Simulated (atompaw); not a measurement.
# How the radius of the local potential shapes a PAW (atompaw) potential for Rh

Aim: generate and test one potential in full, then change the radius of the local potential and see what happens to hardness, ghosts and scattering.

Program: atompaw 4.2.0.5. Reference atom: LDA (PW92), scalar-relativistic, spherical and spin-unpolarised. All values are calculated.

3 further runs of the same task are left out: 3 that didn't finish.

## Step 1: The design

Typed settings, in words:

| Quantity | Value |
| --- | --- |
| element | rhodium (Rh, Z = 45) |
| type | PAW |
| frozen core | [Kr] |
| valence charge | 9 |
| reference configuration | 4d8 5s1 5p0 |
| partial waves | 5s (bound): rc 3.00 bohr; 5s channel at 0.6 Ry: rc 3.00 bohr; 5p (bound, empty): rc 3.00 bohr; 5p channel at 2.6 Ry: rc 3.00 bohr; 4d (bound): rc 1.35 bohr; 4d channel at 0.95 Ry: rc 1.35 bohr |
| local potential | bessel scheme, radius 2.15 bohr |
| core correction | smooth core density matched at 1.65 bohr |
| augmentation charge | sinc compensation charge, radius 2.85 bohr; PAW radius 3.00 bohr; waves and projectors: custom polynom2 7 10 vanderbiltortho |

## Step 2: The first potential

Rh.input reads:

```
Rh 45
LDA-PW scalarrelativistic loggrid 1500 logderivrange -2 5 176
5 5 4 0 0 0
5 0 1
5 1 0
4 2 8
0 0 0
c
c
c
c
v
c
c
c
v
c
v
2
3.00 2.85 2.15 1.65
y
0.6
n
y
2.6
n
y
0.95
n
custom polynom2 7 10 vanderbiltortho sinc
bessel
3.00
3.00
3.00
3.00
1.35
1.35
PWSCFOUT
UPFDX 0.0125d0 UPFXMIN -7.d0 UPFZMESH 45.d0
END
```

Started as:

```console
$ atompaw < Rh.input > Rh.log
```

What the program wrote to the file Rh (summary file):

```text
 Completed calculations for Rh (AE)

 Exchange-correlation type: LDA, Perdew-Wang correlation

 Radial integration grid is logarithmic 
 r0 =   1.9184428E-04 h =   8.6329924E-03   n =      1500 rmax =   8.0000000E+01

 Scalar relativistic calculation

 AEatom converged in  30 iterations
   nz     =  45.00
   delta  =       5.441546524251E-17

 All Electron Orbital energies:         
  n  l      occupancy      energy
  1  0      2.0000000E+00 -1.6911347E+03
  2  0      2.0000000E+00 -2.4523537E+02
  3  0      2.0000000E+00 -4.3784244E+01
  4  0      2.0000000E+00 -6.0675431E+00
  5  0      1.0000000E+00 -3.3703001E-01
  2  1      6.0000000E+00 -2.1993307E+02
  3  1      6.0000000E+00 -3.5466189E+01
  4  1      6.0000000E+00 -3.7140473E+00
  5  1      0.0000000E+00 -7.1111395E-02
  3  2      1.0000000E+01 -2.2122290E+01
  4  2      8.0000000E+00 -4.5172463E-01

 Total energy
   Total                    :    -9559.00321477934267

 ---
 Completed calculations for Rh (SC)

 Exchange-correlation type: LDA, Perdew-Wang correlation

 Radial integration grid is logarithmic 
 r0 =   1.9184428E-04 h =   8.6329924E-03   n =      1500 rmax =   8.0000000E+01

 Scalar relativistic calculation

 SCatom converged in   1 iterations
   nz     =  45.00
   delta  =       5.741179962081E-17

 Valence Electron Orbital energies:         
  n  l      occupancy      energy
   5  0      1.0000000E+00 -3.3703001E-01
   5  1      0.0000000E+00 -7.1111395E-02
   4  2      8.0000000E+00 -4.5172463E-01

 Total energy
   Total                    :    -9559.00321478138540
   Valence                  :     -299.41095763407668

 PAW parameters: 
       lmax =            2
         rc =    3.0084594987461006     
        irc =         1120
   rc_shape =    2.8565848667261107     
    rc_vloc =    2.1670129158761577     
    rc_core =    1.6581454057156697     
   Vloc: truncated form - Vps(r)=A.sin(qr)/r for r<rc
   Projector type: improved polynomial pseudization + Vanderbilt ortho.
   Sinc^2 compensation charge shape zeroed at   2.8566E+00

 Number of basis functions     6
 No.   n  nodes  l      Energy         Cp coeff         Occ
  1    5    4    0   -0.3370300E+00  0.6433110E+02  0.1000000E+01
  2  999    5    0    0.6000000E+00  0.1242077E+01  0.0000000E+00
  3    5    3    1   -0.7111139E-01  0.1637318E+02  0.0000000E+00
  4  999    4    1    0.2600000E+01  0.3156327E+00  0.0000000E+00
  5    4    1    2   -0.4517246E+00 -0.1985238E+02  0.8000000E+01
  6  999    2    2    0.9500000E+00 -0.3122869E+02  0.0000000E+00

 Eigenvalues of overlap operator (in the basis of projectors):
    1        6.30241231E-02
    2        4.82261314E-01
    3        1.49293712E+00
    4        6.41187302E+01
    5        6.45555809E+01
    6        2.59103706E+02

 Orbital leakage outside PAW augmentation regions
   orb  is_core?  %out_of_sphere
   1 0    T           0.00
   2 0    T          -0.00
   3 0    T          -0.00
   4 0    T           0.01
   5 0    F          51.72
   2 1    T          -0.00
   3 1    T           0.00
   4 1    T           0.07
   5 1    F          83.29
   3 2    T           0.00
   4 2    F           5.84

 Summary of PAW energies
   Total valence energy     :   -299.41096110660976
   Smooth energy            :     14.32512138242473
   One center               :   -313.73608248903452
   Smooth kinetic           :     30.10183259297699
   Vloc energy              :     -2.37341960651037
   Smooth exch-corr         :    -13.81745266854829
   One-center xc            :   -253.83855519256969
```

It took 4 s on 1 thread, shared host.

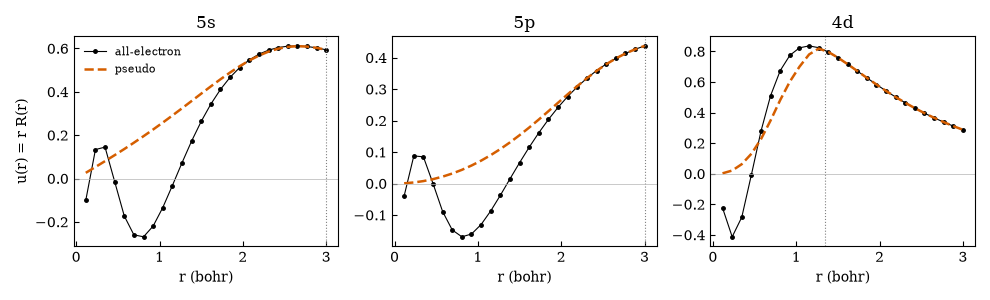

All-electron and pseudo partial waves (5s, 5p, 4d), with the matching radii dotted. The curves join 26 sampled radii, too few to resolve the innermost nodes.

## Step 3: Does it scatter like the atom?

Taken from the files of the generation run. The phase is arctan(r·u′/u) with u = r·R, unwrapped, with energies in Ry. A pole is an energy at which the radial function vanishes at the test radius. The pseudo phase is shifted by a multiple of π to meet the all-electron one at the reference energy. Levels narrower than the energy grid can be missing from the poles. The last column is the largest difference on the grid between −1 and +1 Ry.

| channel | radius (bohr) | reference (Ry) | poles AE | poles PS | window around the reference with phases within 0.05 rad (Ry) | largest difference near zero (rad) |
| --- | --- | --- | --- | --- | --- | --- |
| s | 3.01 | -0.34 | 0.98 | 0.98, 3.50 | below 2.6 | 0.000 |
| p | 3.01 | -0.07 | 1.96 | 1.95 | below 4.1 | 0.002 |
| d | 3.01 | -0.45 | -0.30, 3.83 | -0.30, 3.85 | the whole range | 0.000 |

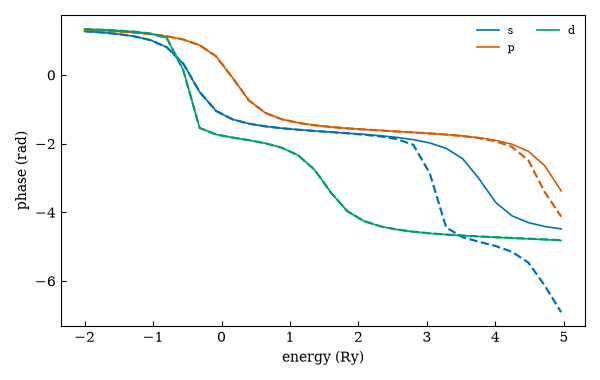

All-electron (solid) and pseudo (dashed) phases against energy.

## Step 4: Cutoff and ghost test in a Bessel basis

This step uses the generator's waves and projectors in a separate script. Basis: spherical Bessel functions vanishing at 20 bohr, q² up to the cutoff; potential fixed at the reference.

All-electron valence levels (Ry): 5s -0.3370, 5p -0.0711, 4d -0.4517. The lowest levels of each channel (Ry) by cutoff; the last column sums, over occupied levels, occupation times the distance from the level at 400 Ry. A positive value at high cutoff is not a bound level.

```
cutoff (Ry)     s #1     p #1     d #1    f #1  Σ f·Δε (mRy)
          8  -0.3365  -0.0710   0.0453  0.1112        3973.5
         25  -0.3370  -0.0711  -0.4308  0.1112         164.0
         50  -0.3370  -0.0711  -0.4439  0.1112          59.6
        100  -0.3370  -0.0711  -0.4460  0.1112          42.7
        180  -0.3370  -0.0711  -0.4480  0.1112          26.7
        300  -0.3370  -0.0711  -0.4508  0.1112           3.9
        400  -0.3370  -0.0711  -0.4513  0.1112           0.0
```

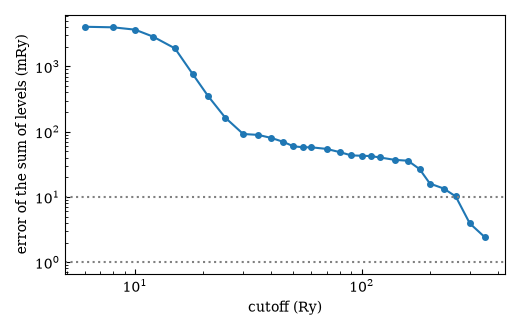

Occupation-weighted error of the valence levels against the cutoff; the dotted lines mark 10 and 1 mRy.

The sum stays within 10 mRy from 300 Ry and within 1 mRy only somewhere over 300 Ry. The sum leaves out empty levels, which can need more. Ghost test: no level below the all-electron spectrum of its channel (s, p, d, f tested).

## Step 5: Changed: radius of the local potential (bohr) = 1.26

Rh.input: that of step 2 with these lines changed.

```diff
@@ -19,3 +19,3 @@
 2
-3.00 2.85 2.15 1.65
+3.00 2.85 1.26 1.65
 y
```

Started as:

```console
$ atompaw < Rh.input > Rh.log
```

What the program wrote to the file Rh (summary file):

```text
 Completed calculations for Rh (AE)

 Exchange-correlation type: LDA, Perdew-Wang correlation

 Radial integration grid is logarithmic 
 r0 =   1.9184428E-04 h =   8.6329924E-03   n =      1500 rmax =   8.0000000E+01

 Scalar relativistic calculation

 AEatom converged in  30 iterations
   nz     =  45.00
   delta  =       5.441546524251E-17

[... all-electron levels as in step 2 ...]

 Total energy
   Total                    :    -9559.00321477934267

 ---
 Completed calculations for Rh (SC)

 Exchange-correlation type: LDA, Perdew-Wang correlation

 Radial integration grid is logarithmic 
 r0 =   1.9184428E-04 h =   8.6329924E-03   n =      1500 rmax =   8.0000000E+01

 Scalar relativistic calculation

 SCatom converged in   1 iterations
   nz     =  45.00
   delta  =       5.741179962081E-17

 Valence Electron Orbital energies:         
  n  l      occupancy      energy
   5  0      1.0000000E+00 -3.3703001E-01
   5  1      0.0000000E+00 -7.1111395E-02
   4  2      8.0000000E+00 -4.5172463E-01

 Total energy
   Total                    :    -9559.00321478138540
   Valence                  :     -299.41095763407668

 PAW parameters: 
       lmax =            2
         rc =    3.0084594987461006     
        irc =         1120
   rc_shape =    2.8565848667261107     
    rc_vloc =    1.2687618260347384     
    rc_core =    1.6581454057156697     
   Vloc: truncated form - Vps(r)=A.sin(qr)/r for r<rc
   Projector type: improved polynomial pseudization + Vanderbilt ortho.
   Sinc^2 compensation charge shape zeroed at   2.8566E+00

 Number of basis functions     6
 No.   n  nodes  l      Energy         Cp coeff         Occ
  1    5    4    0   -0.3370300E+00  0.6250572E+02  0.1000000E+01
  2  999    5    0    0.6000000E+00  0.1206623E+01  0.0000000E+00
  3    5    3    1   -0.7111139E-01  0.1663068E+02  0.0000000E+00
  4  999    4    1    0.2600000E+01  0.2956632E+00  0.0000000E+00
  5    4    1    2   -0.4517246E+00 -0.4153408E+03  0.8000000E+01
  6  999    2    2    0.9500000E+00 -0.5318689E+03  0.0000000E+00

 Eigenvalues of overlap operator (in the basis of projectors):
    1        6.51300377E-02
    2        5.72233696E-01
    3        2.17274458E+00
    4        6.97465197E+01
    5        8.54934613E+01
    6        1.17840488E+04

 Orbital leakage outside PAW augmentation regions
   orb  is_core?  %out_of_sphere
   1 0    T           0.00
   2 0    T          -0.00
   3 0    T          -0.00
   4 0    T           0.01
   5 0    F          51.72
   2 1    T          -0.00
   3 1    T           0.00
   4 1    T           0.07
   5 1    F          83.29
   3 2    T           0.00
   4 2    F           5.84

 Summary of PAW energies
   Total valence energy     :   -299.41096110661027
   Smooth energy            :     -0.00392479182398
   One center               :   -299.40703631478630
   Smooth kinetic           :     30.10183259297699
   Vloc energy              :    -16.70246578075908
   Smooth exch-corr         :    -13.81745266854829
   One-center xc            :   -253.83855519256969
```

Wall time 5.5 s (1 thread, shared host).

Compared with the first run, the loose cutoff stays at 300 Ry and a bound ghost appears (s).

## Step 6: Variant: radius of the local potential (bohr) = 2.88

Rh.input: that of step 5 with these lines changed.

```diff
@@ -19,3 +19,3 @@
 2
-3.00 2.85 1.26 1.65
+3.00 2.85 2.88 1.65
 y
```

Started as:

```console
$ atompaw < Rh.input > Rh.log
```

What the program wrote to the file Rh (summary file):

```text
 Completed calculations for Rh (AE)

 Exchange-correlation type: LDA, Perdew-Wang correlation

 Radial integration grid is logarithmic 
 r0 =   1.9184428E-04 h =   8.6329924E-03   n =      1500 rmax =   8.0000000E+01

 Scalar relativistic calculation

 AEatom converged in  30 iterations
   nz     =  45.00
   delta  =       5.441546524251E-17

[... all-electron levels as in step 2 ...]

 Total energy
   Total                    :    -9559.00321477934267

 ---
 Completed calculations for Rh (SC)

 Exchange-correlation type: LDA, Perdew-Wang correlation

 Radial integration grid is logarithmic 
 r0 =   1.9184428E-04 h =   8.6329924E-03   n =      1500 rmax =   8.0000000E+01

 Scalar relativistic calculation

 SCatom converged in   1 iterations
   nz     =  45.00
   delta  =       5.741179962081E-17

 Valence Electron Orbital energies:         
  n  l      occupancy      energy
   5  0      1.0000000E+00 -3.3703001E-01
   5  1      0.0000000E+00 -7.1111395E-02
   4  2      8.0000000E+00 -4.5172463E-01

 Total energy
   Total                    :    -9559.00321478138540
   Valence                  :     -299.41095763407668

 PAW parameters: 
       lmax =            2
         rc =    3.0084594987461006     
        irc =         1120
   rc_shape =    2.8565848667261107     
    rc_vloc =    2.8813541610997597     
    rc_core =    1.6581454057156697     
   Vloc: truncated form - Vps(r)=A.sin(qr)/r for r<rc
   Projector type: improved polynomial pseudization + Vanderbilt ortho.
   Sinc^2 compensation charge shape zeroed at   2.8566E+00

 Number of basis functions     6
 No.   n  nodes  l      Energy         Cp coeff         Occ
  1    5    4    0   -0.3370300E+00  0.1038503E+03  0.1000000E+01
  2  999    5    0    0.6000000E+00  0.1669022E+01  0.0000000E+00
  3    5    3    1   -0.7111139E-01  0.1849769E+02  0.0000000E+00
  4  999    4    1    0.2600000E+01  0.3158313E+00  0.0000000E+00
  5    4    1    2   -0.4517246E+00 -0.3753847E+01  0.8000000E+01
  6  999    2    2    0.9500000E+00 -0.6336945E+01  0.0000000E+00

 Eigenvalues of overlap operator (in the basis of projectors):
    1        6.21608983E-02
    2        4.88786632E-01
    3        1.38847689E+00
    4        2.44991628E+01
    5        5.38700867E+01
    6        5.88554733E+01

 Orbital leakage outside PAW augmentation regions
   orb  is_core?  %out_of_sphere
   1 0    T           0.00
   2 0    T          -0.00
   3 0    T          -0.00
   4 0    T           0.01
   5 0    F          51.72
   2 1    T          -0.00
   3 1    T           0.00
   4 1    T           0.07
   5 1    F          83.29
   3 2    T           0.00
   4 2    F           5.84

 Summary of PAW energies
   Total valence energy     :   -299.41096110660953
   Smooth energy            :     20.58436696304879
   One center               :   -319.99532806965834
   Smooth kinetic           :     30.10183259297699
   Vloc energy              :      3.88582597411369
   Smooth exch-corr         :    -13.81745266854829
   One-center xc            :   -253.83855519256969
```

Run time: 3.7 s. Hardware: 1 thread, shared host.

Against the first potential, the loose cutoff stays at 300 Ry and there is no bound ghost.

## Step 7: Comparison

Cutoffs, loose and tight: the cutoffs (Ry, on a coarse ladder) from which the occupation-weighted sum of valence levels, in a spherical-Bessel basis at the reference potential, stays within 10 and 1 mRy of its value at 400 Ry; empty and scattering waves don't count. The number of plane waves in a given cell goes as the cutoff to the power 3/2; it is given for the loose cutoff, relative to the first potential. The phase difference is the largest within 1 Ry of zero, over the channels with partial waves. 6 further runs were made in the same way; their inputs and logs are not shown.

| radius of the local potential (bohr) | outcome | cutoff, loose | cutoff, tight | plane waves, relative | bound ghosts | phase difference near zero (rad) | lowest overlap eigenvalue (Bessel basis) |
| --- | --- | --- | --- | --- | --- | --- | --- |
| 1.26 | generated | 300 Ry | over 300 Ry | 1.00 | s | 0.005 | 0.878 |
| 1.56 | generated | 300 Ry | over 300 Ry | 1.00 | none | 0.003 | 0.879 |
| 1.72 | generated | 300 Ry | over 300 Ry | 1.00 | none | 0.002 | 0.878 |
| 2.02 | generated | 300 Ry | over 300 Ry | 1.00 | none | 0.002 | 0.875 |
| 2.15 (first) | generated | 300 Ry | over 300 Ry | 1.00 | none | 0.002 | 0.873 |
| 2.22 | generated | 300 Ry | over 300 Ry | 1.00 | none | 0.001 | 0.873 |
| 2.48 | generated | 300 Ry | over 300 Ry | 1.00 | none | 0.001 | 0.872 |
| 2.68 | generated | 300 Ry | over 300 Ry | 1.00 | none | 0.001 | 0.873 |
| 2.88 | generated | 300 Ry | over 300 Ry | 1.00 | none | 0.001 | 0.875 |

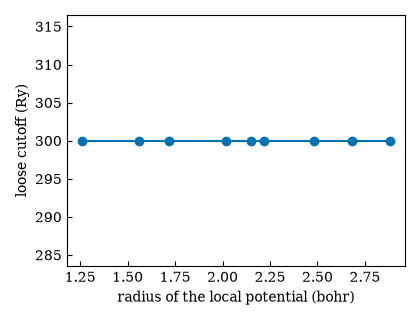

The series at a glance.

**Reading.** Over this range the loose cutoff stays at 300 Ry. Bound ghosts show at 1.26.

The first potential by itself. By its cutoff, 300 Ry for the looser tolerance, it is very hard. The tighter tolerance needs over 300 Ry, and converged work needs a cutoff nearer that. The slowest occupied level is 4d: taken alone it needs 300 Ry to come within 1 mRy, against 6 Ry or less for 5s. The Bessel-basis test finds no level below the valence levels. Near zero energy the phases of the channels with partial waves agree within 0.002 rad.
